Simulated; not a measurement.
**Run report: GeS, single-point calculation**

System: GeS.
Method: PBE/def2-SVPD, RKS, dispersion D3(BJ)-ATM.

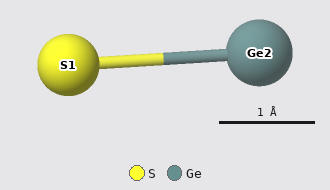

*The input geometry (ball-and-stick view, seen at a tilt; atoms are numbered from 1 in the order of the input). Sticks mark near contacts.*

**The input**
```yaml
crystal:
  periodic: [false, false, false]
  atoms:
    - symbol: S
      position_ang: [-0.831370, 0.417030, 1.211860]
    - symbol: Ge
      position_ang: [-2.435180, 0.266090, 2.459240]
basis:
  gaussian:
    orbitals: def2-SVPD
    ghost_atoms: [{symbol: F, position_ang: [2.248540, -0.533360, -2.604070]}, {symbol: K, position_ang: [1.018010, -0.149770, -1.067030]}]
hamiltonian:
  xc: {name: PBE}
  dispersion: d3bjatm
```

Hardware: 1 thread of Intel Xeon @ 2.70GHz, 189 GiB of memory available, shared host.

Run as:
```bash
dft run in.yaml --threads 1 --pin off --max-ram 2610MiB --events-out events.jsonl --progress --plain --runs-dir runs
```

**What the program printed**
```
Functional definition: PBE
  name "PBE"
  parameter kappa = 0.804
  parameter beta = 0.06672455060314922
  exchange = pbe_x(kappa = kappa, mu = beta*pi^2/3)
  correlation = pbe_c(beta = beta)
1030 factors; their error is unknown
mean field evaluation 1: about -67327.9940 eV, gradient 3.3e1 eV
mean field evaluation 2: about -67278.2077 eV, gradient 1.1e2 eV
mean field evaluation 4: about -67330.7441 eV, gradient 8.7e0 eV
mean field evaluation 8: about -67331.0204 eV, gradient 4.3e-2 eV
mean field -67331.00128573 eV, -2474.3686586586 hartree, gradient 2.9e-5 eV, S^2 0.000000; 0 other end points of the search recorded, 0 dependent functions left out
reference -67331.00132958 eV, -2474.3686602701 hartree; 24, 24 occupied and 91, 91 virtual orbitals, 1030 factors
Total energy: -67331.04040001 eV, -2474.3700960821 hartree
```

**Summary**

| quantity | value |
| --- | --- |
| outcome | converged |
| total energy | −2474.370096 hartree |
| SCF energy | −2474.368660 hartree |
| dispersion energy | −0.001436 hartree |
| basis functions | 115 |
| SCF solution under orbital rotations | stable |
| wall time | 3.9 s |
| peak memory | 0.16 GiB |
